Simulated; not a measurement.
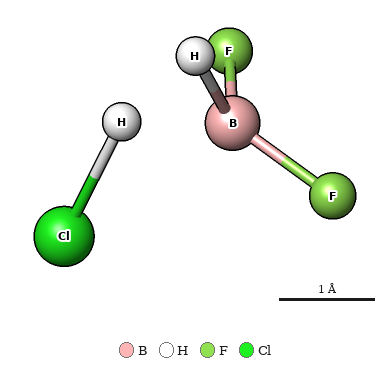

*The structure as given in the input (ball-and-stick view, seen at a tilt).*

Bond lengths as drawn: B–F 1.34 Å, B–H 1.35 Å and Cl–H 1.59 Å.

# Molecular dynamics of BH₂ClF₂ (part 1 of 3)

System: BH₂ClF₂.
Method: RKS BLYP-D4/def2-SVP.

It belongs to a series of runs on one base structure; here: dynamics from the highest image of the converged band.

The input
```yaml
crystal:
  periodic: [false, false, false]
  atoms:
    - { symbol: B, position_ang: [0.01149, -0.194343, 0.088243] }
    - { symbol: H, position_ang: [0.007346, 0.191179, 1.380615] }
    - { symbol: F, position_ang: [1.165168, 0.129522, -0.500498] }
    - { symbol: F, position_ang: [-1.164598, 0.064007, -0.488427] }
    - { symbol: Cl, position_ang: [0.072389, -2.255345, 0.655412] }
    - { symbol: H, position_ang: [0.037104, -0.858721, 1.424357] }
basis:
  gaussian: { orbitals: def2-SVP }
hamiltonian:
  xc: blyp
  dispersion: d4
md:
  timestep: 0.5
  n_steps: 200
  ensemble: nve
  temperature: 300.0
  initial_velocities: maxwell_boltzmann
  seed: 6487
```

Launch command:
```bash
dft run input.yaml --threads 1 --pin off --max-ram 2048MiB --backend cpu --events-out ev --progress --plain --runs-dir out
```

Output
```
Engine: dft, aarch64-unknown-linux-gnu
Functional definition: BLYP
  parameter beta = 0.0042
  parameter a = 0.04918
  parameter b = 0.132
  parameter c = 0.2533
  parameter d = 0.349
  exchange = b88_x(beta = beta)
  correlation = lyp_c(a = a, b = b, c = c, d = d)
761 factors; their error is unknown
mean field evaluation 1: about -18655.4732 eV, gradient 3.8e1 eV
mean field evaluation 2: about -18649.7380 eV, gradient 7.3e1 eV
mean field evaluation 4: about -18657.6748 eV, gradient 9.6e-1 eV
mean field evaluation 8: about -18657.6788 eV, gradient 2.5e-2 eV
mean field evaluation 16: about -18657.6398 eV, gradient 4.1e-5 eV
mean field -18657.63978668 eV, -685.6556155579 hartree, gradient 4.1e-5 eV, S^2 0.000000; 0 other end points of the search recorded, 0 dependent functions left out
the calculation of the forces begins
reference -18657.64003520 eV, -685.6556246910 hartree; 21, 21 occupied and 49, 49 virtual orbitals, 761 factors
md step     0: t =     0.00 fs  T =   300.0 K  F+E_penalty+E_count = -18657.84560518 eV  E_kin = 0.155112 eV  conserved = -18657.69049318 eV  (25 SCF iters)
these checks for a lower state are left out or cut short: starts, cluster_reference, orbital_swaps, neighbouring_geometries, increment
761 factors; their error is unknown
mean field -18657.63739026 eV, -685.6555274912 hartree, gradient 7.7e-6 eV, S^2 0.000000; 0 other end points of the search recorded, 0 dependent functions left out
the calculation of the forces begins
reference -18657.63763923 eV, -685.6555366406 hartree; 21, 21 occupied and 49, 49 virtual orbitals, 761 factors
md step     1: t =     0.50 fs  T =   295.8 K  F+E_penalty+E_count = -18657.84340358 eV  E_kin = 0.152933 eV  conserved = -18657.69047031 eV  (28 SCF iters, 3 dispersion substeps)
[... from here on the SCF iterations and repeated set-up lines of each step are left out, up to the last step ...]
md step     2: t =     1.00 fs  T =   283.7 K  F+E_penalty+E_count = -18657.83710955 eV  E_kin = 0.146686 eV  conserved = -18657.69042315 eV  (28 SCF iters, 3 dispersion substeps)
md step     3: t =     1.50 fs  T =   265.2 K  F+E_penalty+E_count = -18657.82746305 eV  E_kin = 0.137104 eV  conserved = -18657.69035947 eV  (30 SCF iters, 3 dispersion substeps)
md step     4: t =     2.00 fs  T =   242.1 K  F+E_penalty+E_count = -18657.81545779 eV  E_kin = 0.125170 eV  conserved = -18657.69028766 eV  (30 SCF iters, 3 dispersion substeps)
md step     5: t =     2.50 fs  T =   216.6 K  F+E_penalty+E_count = -18657.80220026 eV  E_kin = 0.111985 eV  conserved = -18657.69021527 eV  (29 SCF iters, 3 dispersion substeps)
md step     6: t =     3.00 fs  T =   190.8 K  F+E_penalty+E_count = -18657.78878825 eV  E_kin = 0.098640 eV  conserved = -18657.69014801 eV  (29 SCF iters, 3 dispersion substeps)
md step     7: t =     3.50 fs  T =   166.6 K  F+E_penalty+E_count = -18657.77622586 eV  E_kin = 0.086135 eV  conserved = -18657.69009096 eV  (30 SCF iters, 3 dispersion substeps)
md step     8: t =     4.00 fs  T =   145.7 K  F+E_penalty+E_count = -18657.76536608 eV  E_kin = 0.075319 eV  conserved = -18657.69004681 eV  (31 SCF iters, 3 dispersion substeps)
md step     9: t =     4.50 fs  T =   129.3 K  F+E_penalty+E_count = -18657.75687528 eV  E_kin = 0.066858 eV  conserved = -18657.69001744 eV  (29 SCF iters, 3 dispersion substeps)
md step    10: t =     5.00 fs  T =   118.4 K  F+E_penalty+E_count = -18657.75120785 eV  E_kin = 0.061204 eV  conserved = -18657.69000367 eV  (31 SCF iters, 3 dispersion substeps)
md step    11: t =     5.50 fs  T =   113.3 K  F+E_penalty+E_count = -18657.74859506 eV  E_kin = 0.058590 eV  conserved = -18657.69000535 eV  (29 SCF iters, 3 dispersion substeps)
md step    12: t =     6.00 fs  T =   114.2 K  F+E_penalty+E_count = -18657.74904814 eV  E_kin = 0.059026 eV  conserved = -18657.69002187 eV  (31 SCF iters, 3 dispersion substeps)
md step    13: t =     6.50 fs  T =   120.5 K  F+E_penalty+E_count = -18657.75236776 eV  E_kin = 0.062316 eV  conserved = -18657.69005170 eV  (29 SCF iters, 3 dispersion substeps)
md step    14: t =     7.00 fs  T =   131.6 K  F+E_penalty+E_count = -18657.75815331 eV  E_kin = 0.068061 eV  conserved = -18657.69009277 eV  (29 SCF iters, 3 dispersion substeps)
md step    15: t =     7.50 fs  T =   146.4 K  F+E_penalty+E_count = -18657.76581553 eV  E_kin = 0.075673 eV  conserved = -18657.69014252 eV  (30 SCF iters, 3 dispersion substeps)
md step    16: t =     8.00 fs  T =   163.3 K  F+E_penalty+E_count = -18657.77461175 eV  E_kin = 0.084416 eV  conserved = -18657.69019592 eV  (30 SCF iters, 3 dispersion substeps)
md step    17: t =     8.50 fs  T =   180.8 K  F+E_penalty+E_count = -18657.78372758 eV  E_kin = 0.093481 eV  conserved = -18657.69024630 eV  (26 SCF iters, 3 dispersion substeps)
md step    18: t =     9.00 fs  T =   197.5 K  F+E_penalty+E_count = -18657.79239895 eV  E_kin = 0.102113 eV  conserved = -18657.69028570 eV  (29 SCF iters, 3 dispersion substeps)
md step    19: t =     9.50 fs  T =   212.3 K  F+E_penalty+E_count = -18657.80005496 eV  E_kin = 0.109749 eV  conserved = -18657.69030586 eV  (29 SCF iters, 3 dispersion substeps)
md step    20: t =    10.00 fs  T =   224.7 K  F+E_penalty+E_count = -18657.80645744 eV  E_kin = 0.116158 eV  conserved = -18657.69029941 eV  (30 SCF iters, 3 dispersion substeps)
md step    21: t =    10.50 fs  T =   235.1 K  F+E_penalty+E_count = -18657.81181601 eV  E_kin = 0.121554 eV  conserved = -18657.69026160 eV  (28 SCF iters, 3 dispersion substeps)
md step    22: t =    11.00 fs  T =   245.0 K  F+E_penalty+E_count = -18657.81685276 eV  E_kin = 0.126660 eV  conserved = -18657.69019276 eV  (29 SCF iters, 3 dispersion substeps)
md step    23: t =    11.50 fs  T =   256.6 K  F+E_penalty+E_count = -18657.82278144 eV  E_kin = 0.132680 eV  conserved = -18657.69010126 eV  (28 SCF iters, 3 dispersion substeps)
md step    24: t =    12.00 fs  T =   273.0 K  F+E_penalty+E_count = -18657.83116222 eV  E_kin = 0.141157 eV  conserved = -18657.69000543 eV  (28 SCF iters, 3 dispersion substeps)
md step    25: t =    12.50 fs  T =   297.2 K  F+E_penalty+E_count = -18657.84360760 eV  E_kin = 0.153675 eV  conserved = -18657.68993219 eV  (28 SCF iters, 3 dispersion substeps)
md step    26: t =    13.00 fs  T =   331.6 K  F+E_penalty+E_count = -18657.86136034 eV  E_kin = 0.171447 eV  conserved = -18657.68991334 eV  (29 SCF iters, 3 dispersion substeps)
md step    27: t =    13.50 fs  T =   376.8 K  F+E_penalty+E_count = -18657.88481780 eV  E_kin = 0.194842 eV  conserved = -18657.68997601 eV  (28 SCF iters, 3 dispersion substeps)
md step    28: t =    14.00 fs  T =   431.3 K  F+E_penalty+E_count = -18657.91313986 eV  E_kin = 0.223007 eV  conserved = -18657.69013308 eV  (28 SCF iters, 3 dispersion substeps)
md step    29: t =    14.50 fs  T =   490.7 K  F+E_penalty+E_count = -18657.94409062 eV  E_kin = 0.253717 eV  conserved = -18657.69037363 eV  (28 SCF iters, 3 dispersion substeps)
md step    30: t =    15.00 fs  T =   548.5 K  F+E_penalty+E_count = -18657.97424265 eV  E_kin = 0.283583 eV  conserved = -18657.69065952 eV  (28 SCF iters, 3 dispersion substeps)
md step    31: t =    15.50 fs  T =   597.0 K  F+E_penalty+E_count = -18657.99960420 eV  E_kin = 0.308680 eV  conserved = -18657.69092431 eV  (28 SCF iters, 3 dispersion substeps)
md step    32: t =    16.00 fs  T =   629.7 K  F+E_penalty+E_count = -18658.01666368 eV  E_kin = 0.325585 eV  conserved = -18657.69107880 eV  (28 SCF iters, 3 dispersion substeps)
md step    33: t =    16.50 fs  T =   643.5 K  F+E_penalty+E_count = -18658.02373341 eV  E_kin = 0.332702 eV  conserved = -18657.69103128 eV  (28 SCF iters, 3 dispersion substeps)
md step    34: t =    17.00 fs  T =   641.2 K  F+E_penalty+E_count = -18658.02225433 eV  E_kin = 0.331522 eV  conserved = -18657.69073217 eV  (28 SCF iters, 3 dispersion substeps)
md step    35: t =    17.50 fs  T =   632.8 K  F+E_penalty+E_count = -18658.01739410 eV  E_kin = 0.327161 eV  conserved = -18657.69023314 eV  (28 SCF iters, 3 dispersion substeps)
md step    36: t =    18.00 fs  T =   633.2 K  F+E_penalty+E_count = -18658.01711482 eV  E_kin = 0.327400 eV  conserved = -18657.68971511 eV  (25 SCF iters, 3 dispersion substeps)
md step    37: t =    18.50 fs  T =   657.5 K  F+E_penalty+E_count = -18658.02939997 eV  E_kin = 0.339976 eV  conserved = -18657.68942434 eV  (28 SCF iters, 3 dispersion substeps)
md step    38: t =    19.00 fs  T =   713.9 K  F+E_penalty+E_count = -18658.05862973 eV  E_kin = 0.369103 eV  conserved = -18657.68952677 eV  (27 SCF iters, 3 dispersion substeps)
md step    39: t =    19.50 fs  T =   799.2 K  F+E_penalty+E_count = -18658.10320872 eV  E_kin = 0.413221 eV  conserved = -18657.68998746 eV  (27 SCF iters, 3 dispersion substeps)
md step    40: t =    20.00 fs  T =   900.4 K  F+E_penalty+E_count = -18658.15611485 eV  E_kin = 0.465521 eV  conserved = -18657.69059397 eV  (27 SCF iters, 3 dispersion substeps)
md step    41: t =    20.50 fs  T =   999.8 K  F+E_penalty+E_count = -18658.20803076 eV  E_kin = 0.516931 eV  conserved = -18657.69110009 eV  (27 SCF iters, 3 dispersion substeps)
md step    42: t =    21.00 fs  T =  1082.4 K  F+E_penalty+E_count = -18658.25102169 eV  E_kin = 0.559662 eV  conserved = -18657.69135950 eV  (28 SCF iters, 3 dispersion substeps)
md step    43: t =    21.50 fs  T =  1140.1 K  F+E_penalty+E_count = -18658.28081993 eV  E_kin = 0.589461 eV  conserved = -18657.69135882 eV  (26 SCF iters, 3 dispersion substeps)
md step    44: t =    22.00 fs  T =  1172.0 K  F+E_penalty+E_count = -18658.29715936 eV  E_kin = 0.605990 eV  conserved = -18657.69116947 eV  (26 SCF iters, 3 dispersion substeps)
md step    45: t =    22.50 fs  T =  1183.5 K  F+E_penalty+E_count = -18658.30278535 eV  E_kin = 0.611899 eV  conserved = -18657.69088595 eV  (26 SCF iters, 3 dispersion substeps)
md step    46: t =    23.00 fs  T =  1182.6 K  F+E_penalty+E_count = -18658.30204765 eV  E_kin = 0.611461 eV  conserved = -18657.69058624 eV  (27 SCF iters, 3 dispersion substeps)
md step    47: t =    23.50 fs  T =  1178.6 K  F+E_penalty+E_count = -18658.29968731 eV  E_kin = 0.609368 eV  conserved = -18657.69031888 eV  (27 SCF iters, 3 dispersion substeps)
md step    48: t =    24.00 fs  T =  1179.6 K  F+E_penalty+E_count = -18658.30003451 eV  E_kin = 0.609926 eV  conserved = -18657.69010859 eV  (26 SCF iters, 3 dispersion substeps)
md step    49: t =    24.50 fs  T =  1192.6 K  F+E_penalty+E_count = -18658.30656831 eV  E_kin = 0.616602 eV  conserved = -18657.68996639 eV  (26 SCF iters, 3 dispersion substeps)
md step    50: t =    25.00 fs  T =  1221.9 K  F+E_penalty+E_count = -18658.32168807 eV  E_kin = 0.631787 eV  conserved = -18657.68990070 eV  (24 SCF iters, 3 dispersion substeps)
md step    51: t =    25.50 fs  T =  1269.9 K  F+E_penalty+E_count = -18658.34653620 eV  E_kin = 0.656611 eV  conserved = -18657.68992481 eV  (24 SCF iters, 3 dispersion substeps)
md step    52: t =    26.00 fs  T =  1335.9 K  F+E_penalty+E_count = -18658.38076913 eV  E_kin = 0.690712 eV  conserved = -18657.69005703 eV  (24 SCF iters, 3 dispersion substeps)
md step    53: t =    26.50 fs  T =  1415.7 K  F+E_penalty+E_count = -18658.42228441 eV  E_kin = 0.731973 eV  conserved = -18657.69031093 eV  (24 SCF iters, 3 dispersion substeps)
md step    54: t =    27.00 fs  T =  1501.6 K  F+E_penalty+E_count = -18658.46705353 eV  E_kin = 0.776377 eV  conserved = -18657.69067701 eV  (24 SCF iters, 3 dispersion substeps)
md step    55: t =    27.50 fs  T =  1582.5 K  F+E_penalty+E_count = -18658.50933189 eV  E_kin = 0.818230 eV  conserved = -18657.69110164 eV  (24 SCF iters, 3 dispersion substeps)
md step    56: t =    28.00 fs  T =  1646.0 K  F+E_penalty+E_count = -18658.54254438 eV  E_kin = 0.851068 eV  conserved = -18657.69147658 eV  (24 SCF iters, 3 dispersion substeps)
md step    57: t =    28.50 fs  T =  1681.4 K  F+E_penalty+E_count = -18658.56098812 eV  E_kin = 0.869338 eV  conserved = -18657.69165048 eV  (24 SCF iters, 3 dispersion substeps)
md step    58: t =    29.00 fs  T =  1683.9 K  F+E_penalty+E_count = -18658.56211758 eV  E_kin = 0.870634 eV  conserved = -18657.69148390 eV  (24 SCF iters, 3 dispersion substeps)
md step    59: t =    29.50 fs  T =  1658.7 K  F+E_penalty+E_count = -18658.54855401 eV  E_kin = 0.857607 eV  conserved = -18657.69094708 eV  (25 SCF iters, 3 dispersion substeps)
md step    60: t =    30.00 fs  T =  1621.1 K  F+E_penalty+E_count = -18658.52837492 eV  E_kin = 0.838163 eV  conserved = -18657.69021212 eV  (25 SCF iters, 3 dispersion substeps)
md step    61: t =    30.50 fs  T =  1591.4 K  F+E_penalty+E_count = -18658.51246125 eV  E_kin = 0.822837 eV  conserved = -18657.68962389 eV  (24 SCF iters, 3 dispersion substeps)
md step    62: t =    31.00 fs  T =  1585.9 K  F+E_penalty+E_count = -18658.50945478 eV  E_kin = 0.819957 eV  conserved = -18657.68949814 eV  (24 SCF iters, 3 dispersion substeps)
md step    63: t =    31.50 fs  T =  1607.9 K  F+E_penalty+E_count = -18658.52122959 eV  E_kin = 0.831342 eV  conserved = -18657.68988804 eV  (25 SCF iters, 3 dispersion substeps)
md step    64: t =    32.00 fs  T =  1647.0 K  F+E_penalty+E_count = -18658.54212078 eV  E_kin = 0.851572 eV  conserved = -18657.69054862 eV  (25 SCF iters, 3 dispersion substeps)
md step    65: t =    32.50 fs  T =  1685.1 K  F+E_penalty+E_count = -18658.56240970 eV  E_kin = 0.871275 eV  conserved = -18657.69113467 eV  (25 SCF iters, 3 dispersion substeps)
md step    66: t =    33.00 fs  T =  1705.7 K  F+E_penalty+E_count = -18658.57334985 eV  E_kin = 0.881928 eV  conserved = -18657.69142205 eV  (25 SCF iters, 3 dispersion substeps)
md step    67: t =    33.50 fs  T =  1700.4 K  F+E_penalty+E_count = -18658.57055345 eV  E_kin = 0.879171 eV  conserved = -18657.69138227 eV  (24 SCF iters, 3 dispersion substeps)
md step    68: t =    34.00 fs  T =  1670.0 K  F+E_penalty+E_count = -18658.55456458 eV  E_kin = 0.863448 eV  conserved = -18657.69111681 eV  (24 SCF iters, 3 dispersion substeps)
md step    69: t =    34.50 fs  T =  1622.1 K  F+E_penalty+E_count = -18658.52945004 eV  E_kin = 0.838690 eV  conserved = -18657.69075994 eV  (24 SCF iters, 3 dispersion substeps)
md step    70: t =    35.00 fs  T =  1567.4 K  F+E_penalty+E_count = -18658.50080877 eV  E_kin = 0.810393 eV  conserved = -18657.69041558 eV  (24 SCF iters, 3 dispersion substeps)
md step    71: t =    35.50 fs  T =  1516.3 K  F+E_penalty+E_count = -18658.47415449 eV  E_kin = 0.784013 eV  conserved = -18657.69014138 eV  (24 SCF iters, 3 dispersion substeps)
md step    72: t =    36.00 fs  T =  1477.7 K  F+E_penalty+E_count = -18658.45396920 eV  E_kin = 0.764013 eV  conserved = -18657.68995610 eV  (24 SCF iters, 3 dispersion substeps)
md step    73: t =    36.50 fs  T =  1457.3 K  F+E_penalty+E_count = -18658.44333686 eV  E_kin = 0.753479 eV  conserved = -18657.68985799 eV  (24 SCF iters, 3 dispersion substeps)
md step    74: t =    37.00 fs  T =  1458.5 K  F+E_penalty+E_count = -18658.44392032 eV  E_kin = 0.754082 eV  conserved = -18657.68983807 eV  (24 SCF iters, 3 dispersion substeps)
md step    75: t =    37.50 fs  T =  1481.9 K  F+E_penalty+E_count = -18658.45606884 eV  E_kin = 0.766179 eV  conserved = -18657.68989029 eV  (25 SCF iters, 3 dispersion substeps)
md step    76: t =    38.00 fs  T =  1525.8 K  F+E_penalty+E_count = -18658.47889901 eV  E_kin = 0.788882 eV  conserved = -18657.69001673 eV  (25 SCF iters, 3 dispersion substeps)
md step    77: t =    38.50 fs  T =  1586.0 K  F+E_penalty+E_count = -18658.51027291 eV  E_kin = 0.820047 eV  conserved = -18657.69022576 eV  (24 SCF iters, 3 dispersion substeps)
md step    78: t =    39.00 fs  T =  1655.9 K  F+E_penalty+E_count = -18658.54670627 eV  E_kin = 0.856185 eV  conserved = -18657.69052101 eV  (24 SCF iters, 3 dispersion substeps)
md step    79: t =    39.50 fs  T =  1726.2 K  F+E_penalty+E_count = -18658.58337443 eV  E_kin = 0.892492 eV  conserved = -18657.69088194 eV  (25 SCF iters, 3 dispersion substeps)
md step    80: t =    40.00 fs  T =  1785.7 K  F+E_penalty+E_count = -18658.61450596 eV  E_kin = 0.923264 eV  conserved = -18657.69124191 eV  (27 SCF iters, 3 dispersion substeps)
md step    81: t =    40.50 fs  T =  1823.8 K  F+E_penalty+E_count = -18658.63446637 eV  E_kin = 0.942986 eV  conserved = -18657.69148041 eV  (27 SCF iters, 3 dispersion substeps)
md step    82: t =    41.00 fs  T =  1833.8 K  F+E_penalty+E_count = -18658.63960145 eV  E_kin = 0.948147 eV  conserved = -18657.69145420 eV  (27 SCF iters, 3 dispersion substeps)
md step    83: t =    41.50 fs  T =  1816.6 K  F+E_penalty+E_count = -18658.63033509 eV  E_kin = 0.939255 eV  conserved = -18657.69108048 eV  (26 SCF iters, 3 dispersion substeps)
md step    84: t =    42.00 fs  T =  1782.9 K  F+E_penalty+E_count = -18658.61227766 eV  E_kin = 0.921836 eV  conserved = -18657.69044164 eV  (27 SCF iters, 3 dispersion substeps)
md step    85: t =    42.50 fs  T =  1750.5 K  F+E_penalty+E_count = -18658.59487410 eV  E_kin = 0.905056 eV  conserved = -18657.68981761 eV  (27 SCF iters, 3 dispersion substeps)
md step    86: t =    43.00 fs  T =  1736.3 K  F+E_penalty+E_count = -18658.58726570 eV  E_kin = 0.897716 eV  conserved = -18657.68954966 eV  (27 SCF iters, 3 dispersion substeps)
md step    87: t =    43.50 fs  T =  1747.6 K  F+E_penalty+E_count = -18658.59338127 eV  E_kin = 0.903584 eV  conserved = -18657.68979736 eV  (25 SCF iters, 3 dispersion substeps)
md step    88: t =    44.00 fs  T =  1777.9 K  F+E_penalty+E_count = -18658.60966167 eV  E_kin = 0.919250 eV  conserved = -18657.69041141 eV  (25 SCF iters, 3 dispersion substeps)
md step    89: t =    44.50 fs  T =  1810.5 K  F+E_penalty+E_count = -18658.62717246 eV  E_kin = 0.936116 eV  conserved = -18657.69105613 eV  (25 SCF iters, 3 dispersion substeps)
md step    90: t =    45.00 fs  T =  1827.7 K  F+E_penalty+E_count = -18658.63642544 eV  E_kin = 0.944977 eV  conserved = -18657.69144881 eV  (25 SCF iters, 3 dispersion substeps)
md step    91: t =    45.50 fs  T =  1818.2 K  F+E_penalty+E_count = -18658.63155631 eV  E_kin = 0.940059 eV  conserved = -18657.69149689 eV  (25 SCF iters, 3 dispersion substeps)
md step    92: t =    46.00 fs  T =  1780.4 K  F+E_penalty+E_count = -18658.61182792 eV  E_kin = 0.920557 eV  conserved = -18657.69127080 eV  (24 SCF iters, 3 dispersion substeps)
md step    93: t =    46.50 fs  T =  1721.0 K  F+E_penalty+E_count = -18658.58071228 eV  E_kin = 0.889808 eV  conserved = -18657.69090477 eV  (25 SCF iters, 3 dispersion substeps)
md step    94: t =    47.00 fs  T =  1650.5 K  F+E_penalty+E_count = -18658.54392068 eV  E_kin = 0.853399 eV  conserved = -18657.69052145 eV  (24 SCF iters, 3 dispersion substeps)
md step    95: t =    47.50 fs  T =  1580.8 K  F+E_penalty+E_count = -18658.50753223 eV  E_kin = 0.817333 eV  conserved = -18657.69019913 eV  (26 SCF iters, 3 dispersion substeps)
md step    96: t =    48.00 fs  T =  1521.7 K  F+E_penalty+E_count = -18658.47674124 eV  E_kin = 0.786768 eV  conserved = -18657.68997303 eV  (25 SCF iters, 3 dispersion substeps)
md step    97: t =    48.50 fs  T =  1480.3 K  F+E_penalty+E_count = -18658.45524809 eV  E_kin = 0.765399 eV  conserved = -18657.68984957 eV  (27 SCF iters, 3 dispersion substeps)
md step    98: t =    49.00 fs  T =  1460.8 K  F+E_penalty+E_count = -18658.44510511 eV  E_kin = 0.755285 eV  conserved = -18657.68982059 eV  (26 SCF iters, 3 dispersion substeps)
md step    99: t =    49.50 fs  T =  1464.0 K  F+E_penalty+E_count = -18658.44680818 eV  E_kin = 0.756934 eV  conserved = -18657.68987398 eV  (27 SCF iters, 3 dispersion substeps)
md step   100: t =    50.00 fs  T =  1488.2 K  F+E_penalty+E_count = -18658.45947156 eV  E_kin = 0.769471 eV  conserved = -18657.69000027 eV  (26 SCF iters, 3 dispersion substeps)
md step   101: t =    50.50 fs  T =  1529.5 K  F+E_penalty+E_count = -18658.48098321 eV  E_kin = 0.790788 eV  conserved = -18657.69019507 eV  (27 SCF iters, 3 dispersion substeps)
md step   102: t =    51.00 fs  T =  1581.4 K  F+E_penalty+E_count = -18658.50810571 eV  E_kin = 0.817651 eV  conserved = -18657.69045496 eV  (26 SCF iters, 3 dispersion substeps)
md step   103: t =    51.50 fs  T =  1635.9 K  F+E_penalty+E_count = -18658.53658160 eV  E_kin = 0.845816 eV  conserved = -18657.69076601 eV  (27 SCF iters, 3 dispersion substeps)
md step   104: t =    52.00 fs  T =  1683.3 K  F+E_penalty+E_count = -18658.56142047 eV  E_kin = 0.870336 eV  conserved = -18657.69108453 eV  (26 SCF iters, 3 dispersion substeps)
```

Time and hardware: the BLYP-D4/def2-SVP dynamics run behind this (6 atoms in its input) needed 4.5 min of wall time on one thread of Arm Neoverse V1, with a peak memory of 0.11 GiB. The host was shared, and the program was a development build.
